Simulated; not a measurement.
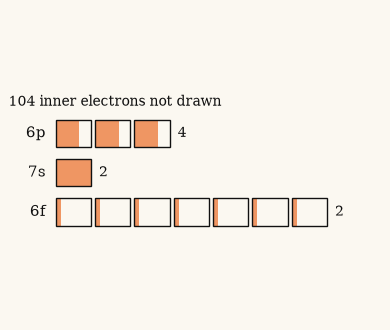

Figure 1. The outer shells as the input fills them: a box for each of the 2l + 1 orbitals, shaded by the share of the shell that is filled, with the electron count at the right.

**Atomic calculation for Cn**

- system: a free Cn atom in the configuration [Xe] 4f14 5d10 5f14 6s2 6p4 6d10 6f2 7s2 (6p1/2: 2, 6p3/2: 2, 6f5/2: 2).
- method: Dirac Kohn-Sham, PBEsol, spin-unpolarised, spherical densities, point nucleus (the in-house radial solver)

## Key numbers

```tsv
quantity	value
outcome	converged
total energy	−47508.9066 hartree
kinetic energy	69599.3947 hartree
electron–nucleus energy	−133242.4674 hartree
Hartree energy	16828.6501 hartree
exchange–correlation energy	−694.484041 hartree
radius at density 0.001 e/bohr³	3.91 bohr
SCF iterations	15
hardware	1 CPU thread, shared host
wall time	0.54 s
```

## Input
```
Z 112
configuration [Hg] 5f14 6p4 6d10 7s2 6f2
relativity Dirac
functional pbe_sol,pbe_sol
spin unpolarised
j_filling energy
nucleus point
c 137.035999084
```

Energies in input and log are in hartree, lengths in bohr.

## Output
```
1s1/2   1   2.0000       -7089.90043526
2s1/2   1   2.0000       -1441.48123354
2p1/2   1   2.0000       -1395.54742110
2p3/2   1   4.0000        -994.88561087
3s1/2   1   2.0000        -386.13622124
3p1/2   1   2.0000        -365.94577596
3p3/2   1   4.0000        -269.03911590
3d3/2   1   4.0000        -240.98182652
3d5/2   1   6.0000        -224.54495910
4s1/2   1   2.0000        -110.58539508
4p1/2   1   2.0000        -101.14302836
4p3/2   1   4.0000         -73.54997422
4d3/2   1   4.0000         -59.92130574
4d5/2   1   6.0000         -55.49978344
4f5/2   1   6.0000         -37.60825926
4f7/2   1   8.0000         -36.30834593
5s1/2   1   2.0000         -29.12622119
5p1/2   1   2.0000         -25.00132457
5p3/2   1   4.0000         -17.10014793
5d3/2   1   4.0000         -11.39748800
5d5/2   1   6.0000         -10.28790919
5f5/2   1   6.0000          -3.57025613
5f7/2   1   8.0000          -3.33664573
6s1/2   1   2.0000          -5.80255858
6p1/2   1   2.0000          -4.33359660
6p3/2   1   2.0000          -2.65999662
6d3/2   1   4.0000          -1.02677909
6d5/2   1   6.0000          -0.88446445
7s1/2   1   2.0000          -0.86330138
6f5/2   1   2.0000          -0.02185631
6f7/2   1   0.0000          -0.02176606
Etot -47508.90663470022
Ekin 69599.39470400773
Encl -133242.46741658985
Eh 16828.65011905395
Exc -694.4840411720579
err 1.1599807482774246e-08
it 15
```

## Slater integrals of the outer shells (hartree)

| integral | value |
| --- | --- |
| F0(6f5/2,6f5/2) | 0.0868 |
| F2(6f5/2,6f5/2) | 0.0452 |
| F4(6f5/2,6f5/2) | 0.0294 |
| F6(6f5/2,6f5/2) | 0.0214 |
| F0(6f5/2,7s1/2) | 0.1138 |
| G3(6f5/2,7s1/2) | 0.0035 |
| F0(6f5/2,6d5/2) | 0.1142 |
| F2(6f5/2,6d5/2) | 0.0089 |
| F4(6f5/2,6d5/2) | 0.0026 |
| G1(6f5/2,6d5/2) | 0.0029 |
| G3(6f5/2,6d5/2) | 0.0017 |
| G5(6f5/2,6d5/2) | 0.0012 |
| F0(6f5/2,6d3/2) | 0.1142 |
| F2(6f5/2,6d3/2) | 0.0080 |
| F4(6f5/2,6d3/2) | 0.0022 |
| G1(6f5/2,6d3/2) | 0.0024 |
| G3(6f5/2,6d3/2) | 0.0014 |
| G5(6f5/2,6d3/2) | 0.0010 |
| F0(6f5/2,6f7/2) | 0.0867 |
| F2(6f5/2,6f7/2) | 0.0451 |

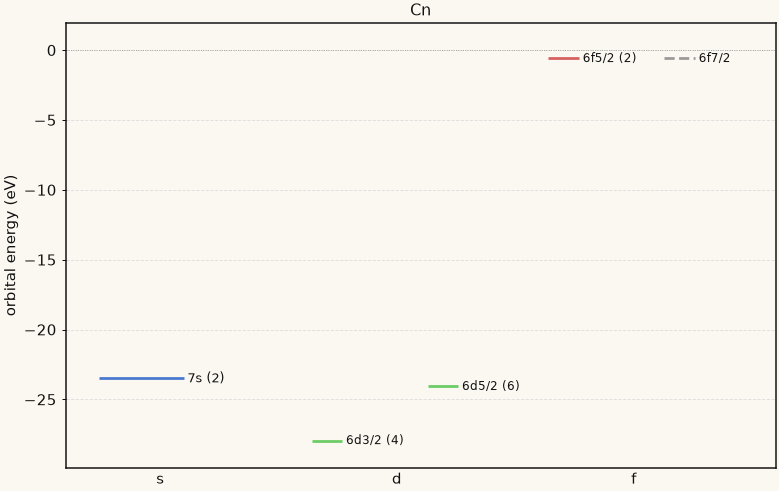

Figure 2. The outer levels are drawn by angular momentum (occupations in brackets, the lower j at the left of each column, empty levels dashed). The highest occupied level is 6f5/2 at −0.595 eV. From the top down the occupied levels run 6f5/2 (−0.595 eV), 7s (−23.5 eV), 6d5/2 (−24.1 eV), 6d3/2 (−27.9 eV). The lowest empty level drawn is 6f7/2 at −0.592 eV. Spin-orbit splittings: 6f 0.00246 eV, 6d 3.87 eV. The open 6p shell lies under a filled one.

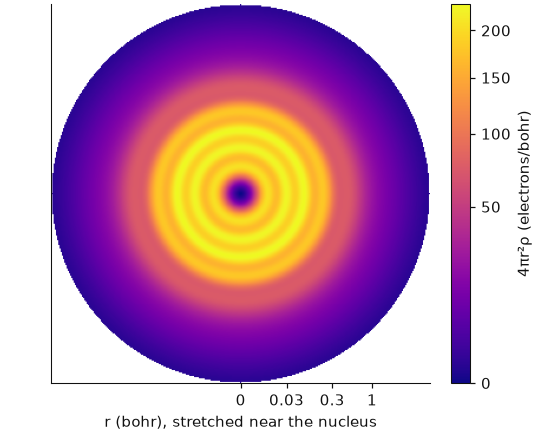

Figure 3. The radial density 4πr²ρ as a disc about the nucleus, with the radius drawn as r to the power 0.3. There are 6 maxima, at r = 0.00547, 0.0306, 0.0885, 0.210, 0.487 and 9.32 bohr, parted by minima at 0.0134, 0.0539, 0.154, 0.415 and 4.83 bohr, inside which lie 2.3, 10.5, 30.3, 63.6 and 110.1 electrons. The outermost maximum is faint. The configuration has 7 principal shells, so not every shell has a maximum of its own.

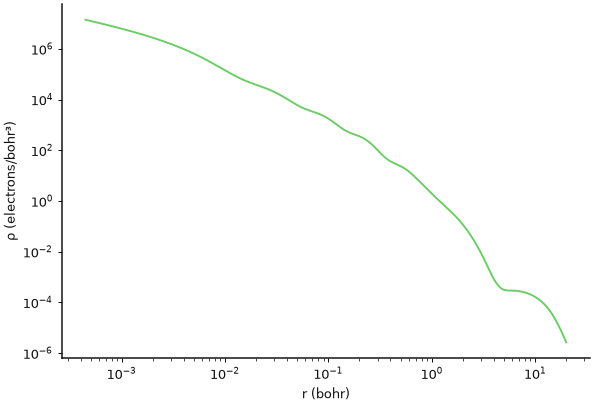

Figure 4. The electron density ρ(r) on a logarithmic scale. The density falls from 1.4×10⁷ electrons/bohr³ at the inner end (r = 0.00045 bohr) to 0.001 at r = 3.91 bohr, a common measure of the size of an atom or ion. The highest occupied orbital, 6f5/2 (⟨r⟩ = 10.4 bohr, −0.595 eV), is also the most diffuse and sets the fall-off far out: over the last part drawn ln ρ falls by 0.48 per bohr, against 2√(−2ε) = 0.42 for the pure exponential. The steps in the slope mark the shells; the radial density has its minima at 0.013, 0.054, 0.15, 0.41 and 4.8 bohr.
